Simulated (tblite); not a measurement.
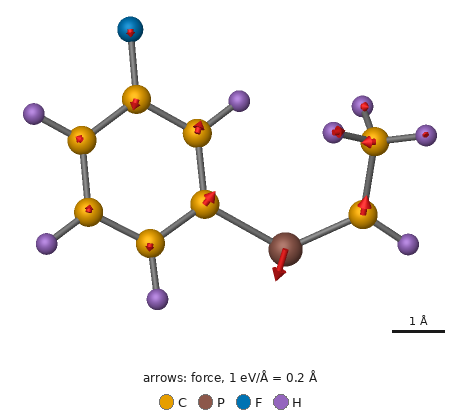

Starting geometry of C8H8FP with the computed forces as red arrows. Style: ball-and-stick. Shown face on.

All numbers below come from GFN2-xTB geometry optimisation, gas phase in tblite. 

**What follows when this structure is relaxed?**

It isn't relaxed: the largest force vector, on the P atom, is 3.42 eV/Å. The final displacements have little in common with the starting forces (cosine between the two patterns 0.09). The largest move after the best rigid fit is that of an H atom, 1.23 Å. Largest moves by element: H 1.23 Å, P 0.75 Å, C 0.60 Å, F 0.43 Å. Near-neighbour distances that change, for instance: C–H 1.142 → 1.088 Å, C–P 1.647 → 1.674 Å, C–C 1.505 → 1.488 Å, C–H 1.108 → 1.092 Å. Among the angles between lasting bonds that change: C–P–C 124.4° → 102.2°, H–C–H 115.5° → 107.1°, C–C–P 122.9° → 130.6°. Groups turn about C–P by about 35°, C–C by about 30°. Over 101 geometry steps the energy falls by 0.735 eV.
